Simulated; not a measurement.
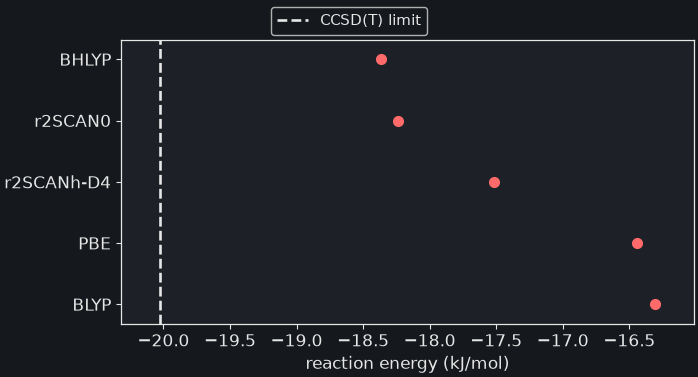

Electronic reaction energy of SnH₄S₂ ([SH][SnH2][SH]) + H₂Se ([SeH2]) → SnH₄SeS ([SH][SnH2][SeH]) + H₂S (S) (SMILES in brackets) at several levels (functionals in def2-TZVPP unless a basis is named), isolated molecules at PBE0-D4 triple-zeta geometries, minima by their frequencies, no zero-point or thermal terms. The line is frozen-core CCSD(T) at the basis limit (MP2 extrapolated from triple and quadruple zeta, plus CCSD(T) less MP2 in a smaller set). No dispersion term is added to BHLYP, r2SCAN0, PBE and BLYP. Core potentials past Kr.

Q: What range do the values span, the line included?

A: From −20.0 kJ/mol (CCSD(T) limit) to −16.3 kJ/mol (BLYP).

Q: Which level comes closest to the line (CCSD(T) limit), and which misses most?

A: Closest BHLYP (−18.4 kJ/mol), against −20.0 kJ/mol; farthest BLYP (−16.3 kJ/mol).

Known limits of this run: no scalar relativity up to krypton; outer-core shells are correlated without core-valence functions, which makes the correlated values less sure; spin-orbit coupling is left out, and with Sn it can shift these values.
